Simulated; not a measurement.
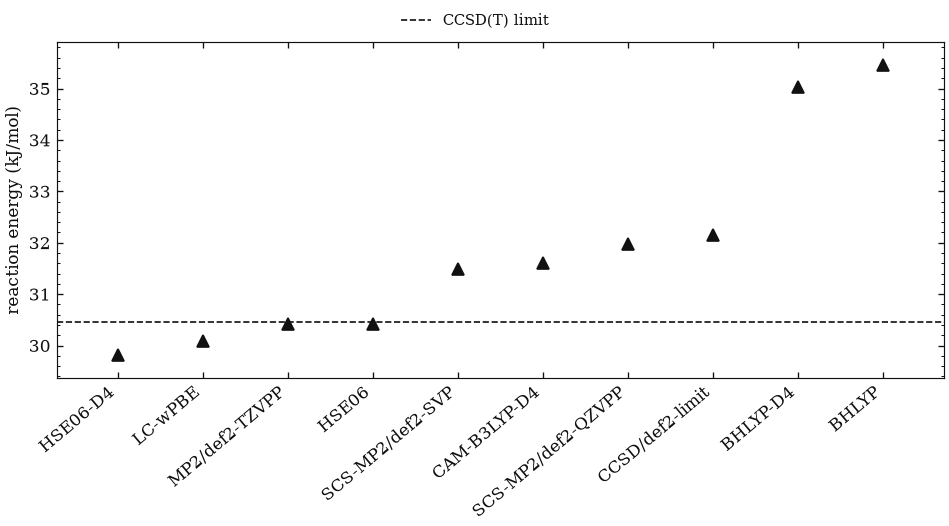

Electronic reaction energy of GeH₂BrCl ([Cl][GeH2][Br]) + H₂S (S) → GeH₃SCl ([SH][GeH2][Cl]) + HBr (Br) (SMILES in brackets) at several levels (functionals in def2-TZVPP unless a basis is named), isolated molecules at PBE0-D4 triple-zeta geometries, minima by their frequencies, no zero-point or thermal terms. The line is frozen-core CCSD(T) at the basis limit (MP2 extrapolated from triple and quadruple zeta, plus CCSD(T) less MP2 in a smaller set). No dispersion term is added to LC-wPBE, HSE06 and BHLYP. The distance of MP2/def2-TZVPP, SCS-MP2/def2-SVP and SCS-MP2/def2-QZVPP to the limit includes basis error.

### Which level comes closest to the line (CCSD(T) limit), and which misses most?

Closest HSE06 (30.4 kJ/mol) and MP2/def2-TZVPP (30.4 kJ/mol), against 30.5 kJ/mol; farthest BHLYP (35.5 kJ/mol).

### What range do the values span, the line included?

From 29.8 kJ/mol (HSE06-D4) to 35.5 kJ/mol (BHLYP).

Caveats: no scalar relativity up to krypton; outer-core shells are correlated without core-valence functions, which makes the correlated values less sure.
